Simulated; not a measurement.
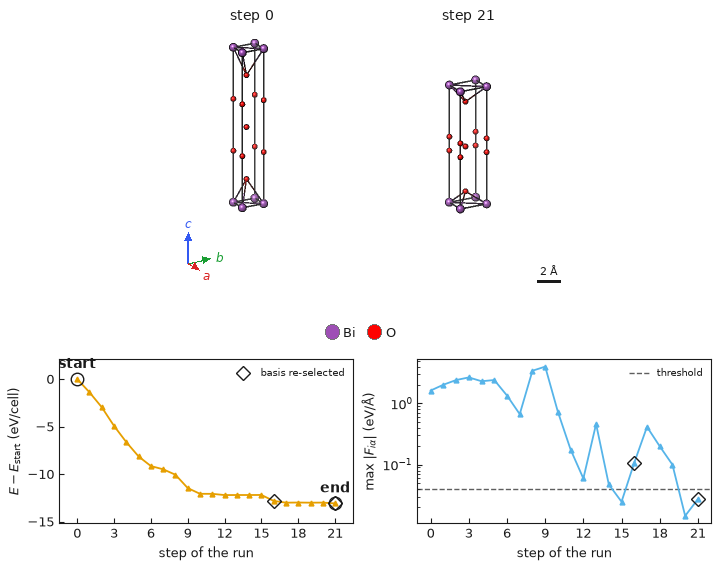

First and last geometry of a relaxation of crystalline BiO5 (a generated structure, set up in P-6m2) (coarse preliminary run), with the history of the run. A ball-and-stick model of the cell of the calculation, seen slightly off an axis.

All numbers below come from DFT PBE, scalar-relativistic, plane waves, PAW. (plane-wave cutoff 420 eV; k-point mesh 6 × 6 × 2; occupations gaussian; smearing width 0.1 eV; no spin polarisation; cell and atoms relaxed; force threshold 0.04 eV/Å; at most 70 steps)

> Did the run converge, and what did it change?

It converged. The energy falls by 13.081 eV per cell of the calculation in 19 accepted moves (21 points after the start). The largest force component goes from 1.6 to 0.027 eV/Å. The pressure goes from −1.67 to 0.25 GPa. The SCF was repeated twice at an unchanged geometry on a basis and grid sized afresh for the cell, which shifted the energy by 0.627 eV per cell of the calculation at most. The largest moves relative to the cell, 1.16 Å, are those of O atoms. Bi stays in place. The drawn cell changes as follows: a = b 2.797 → 3.435 Å (+22.8 %), c 14.134 → 10.694 Å (−24.3 %); the volume changes by +14.1 %. Near-neighbour distances that change, for instance: O–O 4.730 → 1.261 Å, Bi–Bi 2.797 → 3.435 Å, Bi–O 2.837 → 2.349 Å. New near contacts form: O–O (4.73 → 1.26 Å). The space group stays P-6m2 (No. 187). The run took 96 s on 1 thread of Arm Neoverse V2, with other jobs on the host, peak memory 0.33 GiB.

| step | E − E(0), meV/atom | largest force component, eV/Å | pressure, GPa | volume, Å³/atom | note |
| --- | --- | --- | --- | --- | --- |
| 0 | 0.00 | 1.6282 | -1.67 | 15.959 |  |
| 1 | -232.30 | 2.0282 | -3.20 | 15.768 |  |
| 2 | -493.98 | 2.4172 | -3.11 | 15.394 |  |
| 3 | -821.68 | 2.6702 | -3.79 | 15.105 |  |
| 4 | -1106.04 | 2.3112 | -0.85 | 14.605 |  |
| 5 | -1356.84 | 2.4190 | 0.87 | 14.116 |  |
| 6 | -1525.16 | 1.3487 | 2.39 | 13.752 |  |
| 7 | -1581.53 | 0.6697 | 0.72 | 13.882 |  |
| 8 | -1677.22 | 3.4342 | 1.09 | 13.772 |  |
| 9 | -1910.75 | 4.0059 | 2.70 | 13.536 |  |
| 10 | -2011.54 | 0.7283 | 9.01 | 13.453 |  |
| 11 | -2011.94 | 0.1760 | -6.14 | 15.647 |  |
| 12 | -2033.46 | 0.0594 | -0.01 | 15.357 |  |
| 13 | -2032.64 | 0.4618 | 0.86 | 15.679 |  |
| 14 | -2032.48 | 0.0474 | 0.45 | 15.940 |  |
| 15 | -2031.64 | 0.0248 | 0.12 | 16.195 |  |
| 16 | -2136.16 | 0.1074 | 6.54 | 16.195 | same geometry, new basis |
| 17 | -2166.61 | 0.4151 | 2.16 | 17.147 |  |
| 18 | -2164.28 | 0.1999 | 0.05 | 18.239 |  |
| 19 | -2166.92 | 0.0999 | -0.01 | 18.022 |  |
| 20 | -2165.34 | 0.0145 | -0.05 | 18.213 |  |
| 21 | -2180.19 | 0.0273 | 0.25 | 18.213 | same geometry, new basis |

Limits of the set-up: the k-point mesh may be coarse for a cell with partly filled bands; an odd number of electrons was run without spin polarisation, which fails if the electron would localise; without a dispersion correction the spacing of layers or molecules that only dispersion holds together is unreliable.
